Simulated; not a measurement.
# H-SiC-F chair monolayer in a perpendicular field

Aim: how the H-SiC-F chair monolayer screens a field along its normal, and what the field does to its bands. A positive field points along +c.

Method: plane-wave DFT, PBE-D3(BJ), built-in PAW.

### 1. Set-up

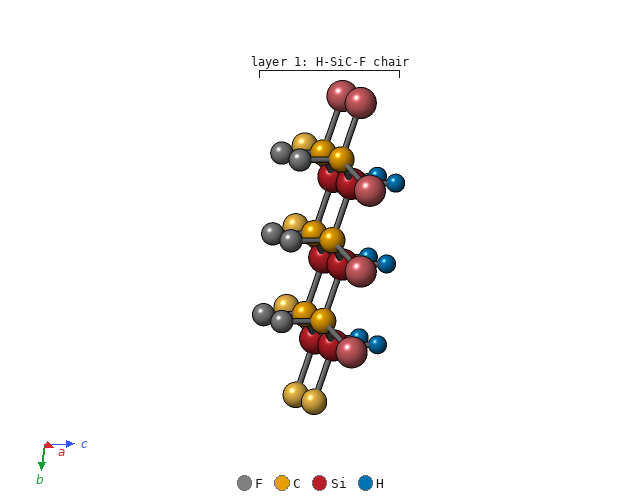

The starting structure, seen from the side, with the c axis across the page (fluorine grey, carbon orange, silicon red, hydrogen blue). 2×3×1 cells are drawn. Some periodic images of atoms are drawn too.

The cell holds 4 atoms: 1 F, 1 C, 1 Si and 1 H. Its edges and angles: a = 3.086 Å, b = 3.086 Å, c = 37.773 Å, α = 90.0°, β = 90.0°, γ = 120.0°. Vacuum lies along c.

### 2. Relaxing the slab

The starting cell is a guess, so the in-plane lattice and the atoms are relaxed first, with the slab cut off from its images along the normal.

input.yaml

```yaml
crystal:
  lattice:
    - [3.0855, 0.0, 0.0]
    - [-1.54275, 2.6721213834, 0.0]
    - [0.0, 0.0, 37.7733333313]
  atoms:
    - { symbol: F, position: [0.6666666667, 0.3333333333, 0.455347688] }
    - { symbol: C, position: [0.6666666667, 0.3333333333, 0.4905577127] }
    - { symbol: Si, position: [0.3333333333, 0.6666666667, 0.5070596541] }
    - { symbol: H, position: [0.3333333333, 0.6666666667, 0.544652312] }
  periodic: [true, true, false]
kpoints:
  mp_grid: { grid: [12, 12, 1] }
hamiltonian:
  xc: pbe
  dispersion: d3bj
scf:
  occupations: { method: fermi_dirac, width: 0.05 }
  convergence: { dr2_threshold: 1.0e-09 }
relax:
  f_tol: 0.004
  max_steps: 90
  cell: {}
output:
  write_potential: true
  write_density: true
  volumetric_format: npy
```

The run is started by

```sh
$ dft run input.yaml --threads 2 --pin off --max-ram 3072MiB --backend cpu --events-out ev --progress --plain --runs-dir out
```

Numbers of over 12 decimals in the logs are rounded to 6 here.

Log:

```text
Warning: relax.cell: scf.convergence.dr2_threshold = 1e-9 eV is looser than the 2.23656050889e-10 eV advised for a relaxation that steers and ends on the stress (1e-10 eV for each atom of the cell: 4, times the square of relax.cell.stress_2d_tol = 0.05 N/m over 13.4 Å (the atoms' height at the walk's start and 5 Å past either face), 3.739e-2 GPa, over a crystal's default 0.05). What an SCF threshold leaves in a stress goes as its square root, and in the free energy as the threshold itself, and one threshold admits the most on a small cell: [figures from the program's tests cut] Set scf.convergence.dr2_threshold to 2.23656050889e-10 eV or tighter. [rest of the remark cut]
Engine: dft, x86_64-unknown-linux-gnu
Pseudopotentials: kind: paw
Pseudopotential: F, paw, valence charge 7, recommended cutoff 420 eV (normal), F.paw
Pseudopotential: C, paw, valence charge 4, recommended cutoff 420 eV (normal), C.paw
Pseudopotential: Si, paw, valence charge 4, recommended cutoff 420 eV (normal), Si.paw
Pseudopotential: H, paw, valence charge 1, recommended cutoff 420 eV (normal), H.paw
Functional definition: PBE
  parameter kappa = 0.804
  parameter beta = 0.066725
  exchange = pbe_x(kappa = kappa, mu = beta*pi^2/3)
  correlation = pbe_c(beta = beta)
Crystal: 4 atoms, lattice volume = 311.435 Å³
Basis set: ecut = 420 eV, 6055 PW (Γ), exchange–correlation on 48×48×512 points (8 copies of the dense FFT grid, shifted against one another)
Bands: 12, of which v1, the nominal top of the filled ones, is band 8 counted from 1 (7 counted from 0)
Symmetry: 6 space group operations
Space group: P3m1 (ITA 156), of the structure as read, at distance tolerance 6.8e-5 Å
k-points: 19 of 144 (time reversal used)
Non-local potential: F, projectors of the file, l = 0: 2, l = 1: 2, l = 2: 1
Non-local potential: C, projectors of the file, l = 0: 2, l = 1: 2, l = 2: 1
Non-local potential: Si, projectors of the file, l = 0: 2, l = 1: 2, l = 2: 2
Non-local potential: H, projectors of the file, l = 0: 2, l = 1: 1
PAW form: soft (Blöchl's): semilocal exchange-correlation on the pseudo side does not see the compensation charge
PAW one-centre angular grid: F, 110 points (default); XC on 64 Gauss nodes
PAW one-centre angular grid: C, 110 points (default); XC on 64 Gauss nodes
PAW one-centre angular grid: Si, 110 points (default); XC on 64 Gauss nodes
PAW one-centre angular grid: H, 110 points (default); XC on 64 Gauss nodes
Initial density: superposition of atomic densities (neutral atoms: chi_scale 0, normalization atom), corrected by the library's trained network
Initial wavefunctions: pseudopotential atomic-orbital guess
Functional: x = pbe(κ = 0.804, μ = 0.219515), c = pbe(β = 0.066725)
SCF iter   1: F=—  HF=-1709.878886 eV  |F-HF|=—  |Δ(HF+E_count)|=         —  Δρ=4.09e-3  dr2=1.15e-1  ethr=1.77e-3  ⟨swp⟩=11.9  Hψ=2461  notcnv=0
preconditioner: auto → Resta (q_TF=auto, 1.663 Å⁻¹)  ε∞=1.4  [insulator: Δε(μ)=2.570 eV  Ē_g=11.997 eV  σ=0.050 eV  W_gap=1.00  n_scr=20 (ndim 8)  ℏωp=7.9 eV  f_vac=0.830  D(μ)=0.00/eV (n_scr^D=0)  ε∞_Penn≈1.4  vacuum switching on, ρ_ref=1.0e-2 e/Å³]
SCF iter   2: F=—  HF=-1709.864894 eV  |F-HF|=—  |Δ(HF+E_count)|=   1.40e-2  Δρ=4.35e-3  dr2=6.70e-2  ethr=7.16e-4  ⟨swp⟩=4.6  Hψ=759  notcnv=0
SCF iter   3: F=—  HF=-1709.852330 eV  |F-HF|=—  |Δ(HF+E_count)|=   1.26e-2  Δρ=1.01e-3  dr2=2.43e-3  ethr=4.19e-4  ⟨swp⟩=3.4  Hψ=508  notcnv=0
SCF iter   4: F=—  HF=-1709.852458 eV  |F-HF|=—  |Δ(HF+E_count)|=   1.28e-4  Δρ=2.99e-4  dr2=2.97e-4  ethr=1.52e-5  ⟨swp⟩=3.4  Hψ=632  notcnv=0
SCF iter   5: F=—  HF=-1709.852519 eV  |F-HF|=—  |Δ(HF+E_count)|=   6.02e-5  Δρ=6.71e-5  dr2=1.06e-5  ethr=1.86e-6  ⟨swp⟩=3.1  Hψ=486  notcnv=0
SCF iter   6: F=—  HF=-1709.852464 eV  |F-HF|=—  |Δ(HF+E_count)|=   5.44e-5  Δρ=2.35e-5  dr2=1.05e-6  ethr=6.62e-8  ⟨swp⟩=2.9  Hψ=496  notcnv=0
SCF iter   7: F=—  HF=-1709.852519 eV  |F-HF|=—  |Δ(HF+E_count)|=   5.50e-5  Δρ=3.61e-6  dr2=3.73e-8  ethr=6.55e-9  ⟨swp⟩=2.8  Hψ=476  notcnv=0
SCF iter   8: F=—  HF=-1709.852519 eV  |F-HF|=—  |Δ(HF+E_count)|=   7.56e-8  Δρ=1.09e-6  dr2=2.02e-9  ethr=2.33e-10  ⟨swp⟩=3.2  Hψ=472  notcnv=0
SCF iter   9: F=-1709.852519 eV  HF=-1709.852519 eV  |F-HF|=2.12e-10  |Δ(HF+E_count)|=   1.70e-8  Δρ=1.94e-7  dr2=8.20e-11  ethr=6.25e-12  ⟨swp⟩=11.3  Hψ=1653  notcnv=0
SCF 1 converged in 9 iterations: F = -1709.852519 eV  dr2 = 8.20e-11
  greatest PAW one-centre occupation: 0.933 electrons in one spin orbital (limit 2), on the F atom at site 0 (counted from 0), in its partial waves of l = 0
relax step   1: F+E_penalty+E_count = -1709.85251915 eV  Δ(F+E_penalty+E_count) = +0.000e0 eV  max|allowed force component| = 3.661e0 eV/Å  Δτ_max = 0.0000 Å  P = +3.007 N/m  Ω = 311.435 Å³  fix = [c, alpha, beta]  reactions: c +0.000 N/m  (9 SCF iters, accepted)
Crystal: 4 atoms, lattice volume = 315.625 Å³
Basis set: ecut = 420 eV, 6151 PW (Γ), exchange–correlation on 48×48×512 points (8 copies of the dense FFT grid, shifted against one another)
Initial density: handed on by an earlier stage of this run
Initial wavefunctions: those handed on with the density
iter 1 solved again at ethr=3.73e-4 eV; its pass at ethr=3.10e-3 eV (dr2=5.96e-2 eV) is discarded
SCF iter   1: F=—  HF=-1710.047369 eV  |F-HF|=—  |Δ(HF+E_count)|=         —  Δρ=7.42e-3  dr2=6.00e-2  ethr=3.73e-4  ⟨swp⟩=1.9  Hψ=2154  notcnv=0
preconditioner: auto → Resta (q_TF=auto, 1.660 Å⁻¹)  ε∞=1.5  [insulator: Δε(μ)=2.538 eV  Ē_g=11.442 eV  σ=0.050 eV  W_gap=1.00  n_scr=18 (ndim 8)  ℏωp=7.8 eV  f_vac=0.833  D(μ)=0.00/eV (n_scr^D=0)  ε∞_Penn≈1.5  vacuum switching on, ρ_ref=9.5e-3 e/Å³]
SCF iter   2: F=—  HF=-1710.032297 eV  |F-HF|=—  |Δ(HF+E_count)|=   1.51e-2  Δρ=3.10e-3  dr2=6.22e-3  ethr=3.73e-4  ⟨swp⟩=3.7  Hψ=537  notcnv=0
SCF iter   3: F=—  HF=-1710.033211 eV  |F-HF|=—  |Δ(HF+E_count)|=   9.13e-4  Δρ=1.18e-3  dr2=3.92e-3  ethr=3.89e-5  ⟨swp⟩=2.7  Hψ=506  notcnv=0
SCF iter   4: F=—  HF=-1710.032687 eV  |F-HF|=—  |Δ(HF+E_count)|=   5.23e-4  Δρ=5.71e-4  dr2=3.08e-4  ethr=2.45e-5  ⟨swp⟩=2.8  Hψ=450  notcnv=0
SCF iter   5: F=—  HF=-1710.032749 eV  |F-HF|=—  |Δ(HF+E_count)|=   6.17e-5  Δρ=1.45e-4  dr2=1.15e-5  ethr=1.92e-6  ⟨swp⟩=2.8  Hψ=440  notcnv=0
SCF iter   6: F=—  HF=-1710.032821 eV  |F-HF|=—  |Δ(HF+E_count)|=   7.22e-5  Δρ=2.44e-5  dr2=7.72e-7  ethr=7.22e-8  ⟨swp⟩=2.7  Hψ=435  notcnv=0
SCF iter   7: F=—  HF=-1710.032868 eV  |F-HF|=—  |Δ(HF+E_count)|=   4.69e-5  Δρ=6.95e-6  dr2=7.85e-8  ethr=4.82e-9  ⟨swp⟩=2.8  Hψ=440  notcnv=0
[...]
relax step   4: F+E_penalty+E_count = -1710.08089770 eV  Δ(F+E_penalty+E_count) = -2.753e-3 eV  max|allowed force component| = 1.068e-1 eV/Å  Δτ_max = 0.0074 Å  P = -0.162 N/m  Ω = 323.143 Å³  energy of the carried Pulay correction = -5.424e-3 eV  fix = [c, alpha, beta]  reactions: c -0.000 N/m  (8 SCF iters, accepted)
[...]
relax step   5: F+E_penalty+E_count = -1710.08137305 eV  Δ(F+E_penalty+E_count) = -4.753e-4 eV  max|allowed force component| = 3.421e-2 eV/Å  Δτ_max = 0.0031 Å  P = +0.019 N/m  Ω = 322.608 Å³  energy of the carried Pulay correction = -5.181e-3 eV  fix = [c, alpha, beta]  reactions: c +0.000 N/m  (7 SCF iters, accepted)
[...]
relax step   6: F+E_penalty+E_count = -1710.08139773 eV  Δ(F+E_penalty+E_count) = -2.468e-5 eV  max|allowed force component| = 4.508e-4 eV/Å  Δτ_max = 0.0009 Å  P = +0.002 N/m  Ω = 322.608 Å³  energy of the carried Pulay correction = -5.181e-3 eV  fix = [c, alpha, beta]  reactions: c +0.000 N/m  (6 SCF iters, accepted)
[...]
relax step   7: F+E_penalty+E_count = -1710.08799133 eV  Δ(F+E_penalty+E_count) = -6.594e-3 eV  max|allowed force component| = 1.109e-3 eV/Å  Δτ_max = 0.0000 Å  P = +0.168 N/m  Ω = 322.608 Å³  fix = [c, alpha, beta]  reactions: c +0.000 N/m  stress off target by 1.68e-1 N/m on what of the cell is left free  SCF on the basis re-selected at this cell (its energy is not comparable with the rows above)  (7 SCF iters)
[...]
relax step   8: F+E_penalty+E_count = -1710.08779022 eV  Δ(F+E_penalty+E_count) = +2.011e-4 eV  max|allowed force component| = 3.350e-3 eV/Å  Δτ_max = 0.0003 Å  P = +0.020 N/m  Ω = 323.264 Å³  energy of the carried Pulay correction = -3.028e-4 eV  fix = [c, alpha, beta]  reactions: c +0.000 N/m  (7 SCF iters, accepted)
iter 1 solved again at ethr=4.20e-7 eV; its pass at ethr=3.10e-3 eV (dr2=6.72e-5 eV) is discarded
SCF iter   1: F=—  HF=-1710.087940 eV  |F-HF|=—  |Δ(HF+E_count)|=         —  Δρ=1.29e-5  dr2=3.88e-8  ethr=4.20e-7  ⟨swp⟩=5.1  Hψ=3437  notcnv=0
eigensolver tolerance schedule: the retry pair's looser diagonalisation over-reported the residual by 1731.58 of it (diagonalisation noise at 0.31 of the residual, at the tolerance the schedule requests for it); recorded, not acted on — ethr = c·dr2/N_el stays at c = 1.0e-1
preconditioner: auto → Resta (q_TF=auto, 1.653 Å⁻¹)  ε∞=1.5  [insulator: Δε(μ)=2.689 eV  Ē_g=11.195 eV  σ=0.050 eV  W_gap=1.00  n_scr=18 (ndim 8)  ℏωp=7.7 eV  f_vac=0.832  D(μ)=0.00/eV (n_scr^D=0)  ε∞_Penn≈1.5  vacuum switching on, ρ_ref=9.1e-3 e/Å³]
SCF iter   2: F=—  HF=-1710.088078 eV  |F-HF|=—  |Δ(HF+E_count)|=   1.38e-4  Δρ=6.24e-6  dr2=1.99e-8  ethr=2.42e-10  ⟨swp⟩=4.3  Hψ=607  notcnv=0
SCF iter   3: F=—  HF=-1710.088116 eV  |F-HF|=—  |Δ(HF+E_count)|=   3.85e-5  Δρ=3.23e-6  dr2=1.04e-8  ethr=1.25e-10  ⟨swp⟩=2.6  Hψ=410  notcnv=0
iter 4 met the thresholds in force, and the SCF goes on: an eigenvalue changes by 30.23 meV, over its tolerance of 1.08 meV (output.eigenvalues, Limitations)
SCF iter   4: F=-1710.088137 eV  HF=-1710.088135 eV  |F-HF|=1.94e-6  |Δ(HF+E_count)|=   1.87e-5  Δρ=5.83e-7  dr2=3.55e-10  ethr=6.25e-12  ⟨swp⟩=16.5  Hψ=2408  notcnv=0
iter 5 met the thresholds in force, and the SCF goes on: an eigenvalue changes by 8.30 meV, over its tolerance of 1.01 meV (output.eigenvalues, Limitations)
SCF iter   5: F=-1710.088137 eV  HF=-1710.088137 eV  |F-HF|=4.12e-7  |Δ(HF+E_count)|=   1.53e-6  Δρ=1.70e-7  dr2=2.12e-11  ethr=2.22e-12  ⟨swp⟩=10.6  Hψ=1748  notcnv=0
Mixer restart at iter 5: flushing history
SCF iter   6: F=-1710.088137 eV  HF=-1710.088137 eV  |F-HF|=1.78e-10  |Δ(HF+E_count)|=   4.12e-7  Δρ=9.39e-8  dr2=1.33e-10  ethr=1.00e-12  ⟨swp⟩=9.9  Hψ=1680  notcnv=0
SCF 9 converged in 6 iterations: F = -1710.088137 eV  dr2 = 1.33e-10
relax step   9: F+E_penalty+E_count = -1710.08813693 eV  Δ(F+E_penalty+E_count) = -3.467e-4 eV  max|allowed force component| = 3.336e-3 eV/Å  Δτ_max = 0.0000 Å  P = +0.023 N/m  Ω = 323.264 Å³  fix = [c, alpha, beta]  reactions: c +0.000 N/m  stress off target by 2.33e-2 N/m on what of the cell is left free  SCF on the basis re-selected at this cell (its energy is not comparable with the rows above)  (6 SCF iters)
basis re-selected at this cell: Δ(F+E_penalty+E_count) = -3.467e-4 eV, ΔP = +0.003 N/m vs the last step (what re-selecting the basis moved, of the pressure what is left beyond the Pulay correction that the steps carried, after the strain that the cell walked since its last selection, with what the two solves' SCF thresholds leave and, on support functions, any second-order correction that the steps lacked; it is no m [...]
WARN: The output density's exchange-correlation potential varies sharply where the density is thin. Do not read a vacuum level from v_tot or v_xc, or from such a field of the output density. On a cell that repeats whose density bears no net charge and no dipole along the vacuum's axis use v_es (v_loc + v_h of the components); under efield.dipole_correction with no amplitude use v_es + v_field, which holds any externa [...]
SCF converged after 6 iterations
an eigenvalue changed by more than its tolerance at an iteration that met the thresholds in force, so the SCF went on 2 times, its first undamped step at iteration 5: the last check found none over its tolerance
Free energy (F): -1710.088137 eV
Harris-Foulkes:  -1710.088137 eV  (|F-HF|=1.78e-10)
Internal energy: -1710.088137 eV  (E = F + TS)
E sigma→0 (E₀):  -1710.088137 eV
Fermi energy:    -5.004276 eV
--- Per-component energies (eV) ---
  E_band       = -225.997779
  E_kinetic    = 350.213912
  E_local      = -22848.709419  (includes V_loc(G=0)·N_el)
  E_nonlocal   = 127.263659
  E_hartree    = 11220.003433
  E_xc         = -191.624770
  E_vxc        = -219.606726  (∫ρ·V_xc dr)
  E_paw        = -812.553898  (= ΣΔE_a)
  E_vpaw       = -75.167380  (= ΣTr[D̂ρ^β])
  E_aug_tail   = 0.000800  (compensation charges beyond the density's cutoff)
  E_ewald      = 10445.668461
  E_disp       = -0.350315  (pairwise vdW)
  E_smearing   = -0.000000  (= −TS)
  E_closure    = 0.000000  (closes the sum)
  Σ components = -1710.088137   (vs F -1710.088137, Δ=0.00e0)
--- Forces (eV/Å), atoms counted from 1 ---
  atom   1  F      0.00000000    -0.00000000    -0.00202232
  atom   2  C      0.00000000     0.00000000     0.00333794
  atom   3  Si     0.00000000    -0.00000000     0.00118052
  atom   4  H     -0.00000000    -0.00000000    -0.00248920
  max |Σ_I F_I| component: 6.94e-6 eV/Å
--- 2D stress c σ (N/m, compression-positive) ---
        0.023313      -0.000000      -0.000000
       -0.000000       0.023313       0.000000
       -0.000000       0.000000       0.000000
  P = ½ c Tr σ = 0.0233 N/m
--- Band table (eV; the first three rows and the last of 19) ---
  k-point 0: bands = [... 4 lower, -10.6573, -10.5796, -6.3720, -6.3720, -3.6830, -1.8147 (-1.8147°), -1.0080, -0.4208]
  k-point 1: bands = [... 4 lower, -10.6950, -10.4880, -6.7973, -6.4857, -3.4287, -1.6567 (-1.6568°), -0.8660, -0.2774]
  k-point 2: bands = [... 4 lower, -10.7978, -10.4237, -7.6453, -6.7587, -2.9714, -1.3803 (-1.3803°), -0.4802, -0.1840]
  k-point 18: bands = [... 4 lower, -12.3017, -10.9027, -9.2451, -8.2745, -1.3989, -1.3890, 1.4516, 2.5742]
  ° read free of the cell's end (the report's vacuum.weakly_bound_levels)
--- Relaxed structure (7 steps of the walk, 7 accepted, 2 SCFs on fresh bases) ---
  F+E_penalty+E_count = -1710.08813693 eV   max|allowed force component| = 3.336e-3 eV/Å   (the final SCF, on the basis selected at the relaxed cell)
  cell:  # Å, volume = 323.2643 Å³
    - [3.143554, 0, 0]
    - [-1.571777, 2.722397, 0]
    - [0, 0, 37.7733333313]
  atoms:
    - { symbol: F, position: [0.666667, 0.333333, 0.453354] }
    - { symbol: C, position: [0.666667, 0.333333, 0.491132] }
    - { symbol: Si, position: [0.333333, 0.666667, 0.506734] }
    - { symbol: H, position: [0.333333, 0.666667, 0.546397] }
```

Run time: 38 s. Hardware: 2 threads of Intel Xeon Platinum 8375C at 2.90GHz (Ice Lake), shared host; peak memory 0.59 GiB; 71 s of CPU time.

Step by step:

```csv
step,energy less that of the first step (eV),largest force component (eV/Å),volume (Å³)
1,0.0000,3.6610,311.43
2,-0.1803,1.5306,315.63
3,-0.2256,0.4184,322.77
4,-0.2284,0.1068,323.14
5,-0.2289,0.0342,322.61
6,-0.2289,0.0005,322.61
7*,-0.2355,0.0011,322.61
8,-0.2353,0.0034,323.26
9*,-0.2356,0.0033,323.26
```

Relaxation steps marked * repeat the geometry before them on a plane-wave basis chosen anew for their cell, so energy and pressure can jump there.

The run keeps the 6 symmetry operations that it works with, so distortions that break them were not tested.

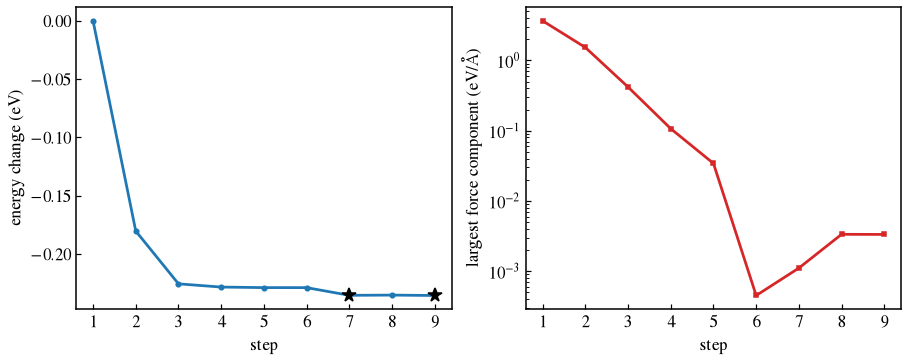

Energy and largest force along the relaxation. Stars mark steps on a basis chosen anew.

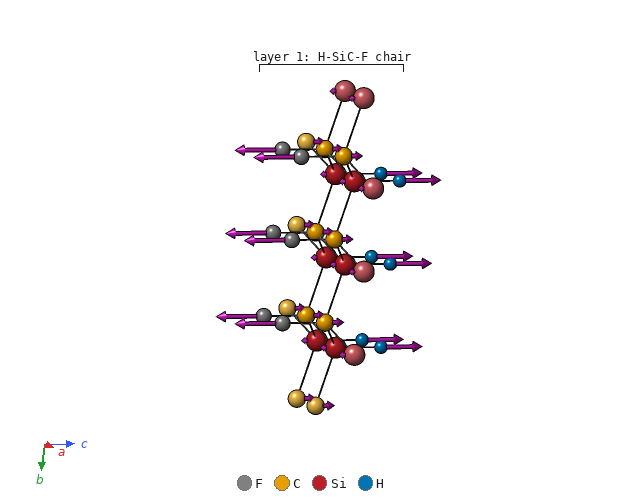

Displacements in the relaxation, exaggerated, measured against the changing cell; the longest in the cell stands for 0.08 Å. 2×3×1 cells are drawn. Some periodic images of atoms are drawn too.

```csv
cell as run,before,after,change
a (Å),3.086,3.144,+1.9 %
b (Å),3.086,3.144,+1.9 %
```

The atoms that moved most (Å, along periodic axes as changes of fractional coordinates times the final cell, across vacuum about the mean position):

```csv
atom,dx,dy,dz,length
F1,0.000,0.000,-0.075,0.075
H4,0.000,0.000,0.066,0.066
C2,0.000,0.000,0.022,0.022
Si3,0.000,0.000,-0.012,0.012
```

Final coordinates:

```xyz
4
Lattice="3.1436 0.0000 0.0000 -1.5718 2.7224 0.0000 0.0000 0.0000 37.7733" Properties=species:S:1:pos:R:3
F     1.5718    0.9075   17.1247
C     1.5718    0.9075   18.5517
Si    0.0000    1.8149   19.1410
H     0.0000    1.8149   20.6392
```

This step gave:

| Item | Value |
| --- | --- |
| gap on the k-mesh | 2.689 eV |

The lattice constant a goes from 3.086 to 3.144 Å.

(Continued in part 2 of 2.)

[Logs are printed without paths, hosts, clocks, repeated set-up lines and the standing remarks that a program may print on its own settings, such as how far it seeks lower states.]

[Hosts, paths, dates, database ids (printed as entryN), source tags and the programs' standing remarks are cut or masked in the printed files.]

[Maps of the electrostatic potential energy from the program leave out the sawtooth potential of an applied field or a dipole correction, so their vacuum need not be flat; planar profiles and work functions include it.]
